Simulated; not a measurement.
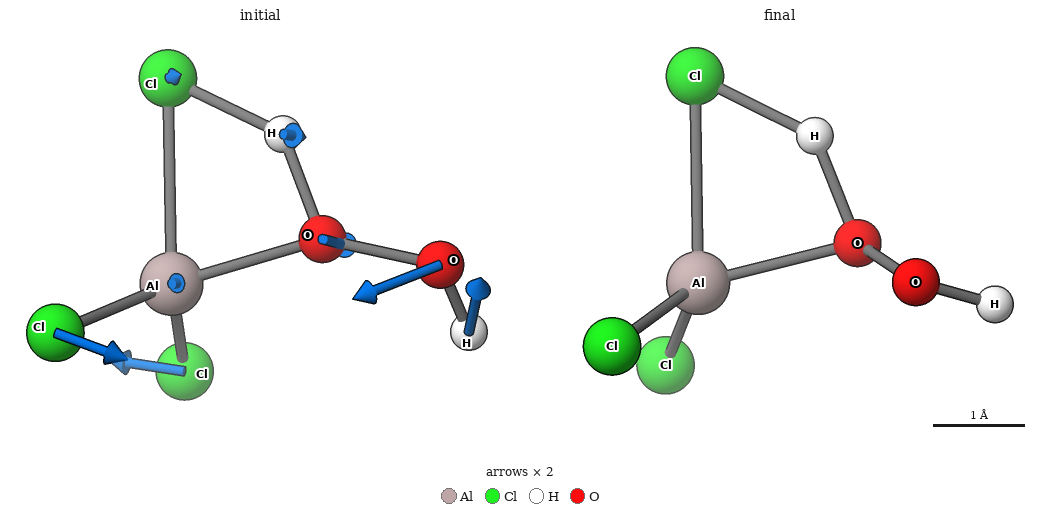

The structure of AlH$_{2}$O$_{2}$Cl$_{3}$ before (left) and after (right) a constrained relaxation, at one scale. The blue arrows give the displacements, magnified 2 times.

Style: ball-and-stick. Shown at a tilt.

The reaction that was planned forms Al1–O6, Cl2–H5 and breaks Al1–Cl2, H5–O6 (atoms numbered from 1 in input order).

The calculation used RKS PBE0-D4/def2-SVP.

Input file:
```yaml
crystal:
  periodic: [false, false, false]
  atoms:
    - {symbol: Al, position_ang: [-0.611200, -0.859600, -0.162300]}
    - {symbol: Cl, position_ang: [-1.988400, 0.913000, -0.546600]}
    - {symbol: Cl, position_ang: [0.044900, -1.661000, -1.920800]}
    - {symbol: Cl, position_ang: [-1.293100, -1.954200, 1.409000]}
    - {symbol: H, position_ang: [-0.598500, 1.204100, -0.027100]}
    - {symbol: O, position_ang: [0.442200, 0.552200, 0.297500]}
    - {symbol: O, position_ang: [1.660900, 1.123200, 0.738500]}
    - {symbol: H, position_ang: [2.343300, 0.682300, 0.211900]}
basis:
  gaussian: {orbitals: def2-SVP}
hamiltonian: {xc: pbe0, dispersion: d4}
relax: {f_tol: 0.04, max_steps: 150, escape_saddle: false, constraints: [{distance: [0, 5]}, {distance: [1, 4]}, {distance: [0, 1]}, {distance: [4, 5]}]}
```

Run as
```bash
dft run in.yaml --threads 8 --pin off --events-out ev --progress --plain --max-ram 19148MiB
```

**Summarise the run.**

After 13 accepted moves (14 points after the start) the energy has fallen by 36.9 kJ/mol. Largest force component left free by the constraints: 0.9 eV/Å at the start, 0.022 eV/Å at the end. The line search rejected the trial step at point 6 of the run, counted from 0. The atom that moves furthest after the best rigid fit is O7 (0.58 Å). By element the largest moves are O 0.58 Å, H 0.53 Å, Cl 0.46 Å, Al 0.13 Å. Near-neighbour distances that change, for instance: Al1–Cl4 2.033 → 2.088 Å, Al1–Cl3 2.041 → 2.091 Å, O6–O7 1.416 → 1.412 Å. Among the angles between lasting bonds that change: Al1–O6–O7 152.8° → 118.0°, H5–O6–O7 125.3° → 117.2°, O6–O7–H8 104.7° → 100.3°. The run took 44 s on 8 threads of Intel Xeon @ 2.50GHz, on a shared host.
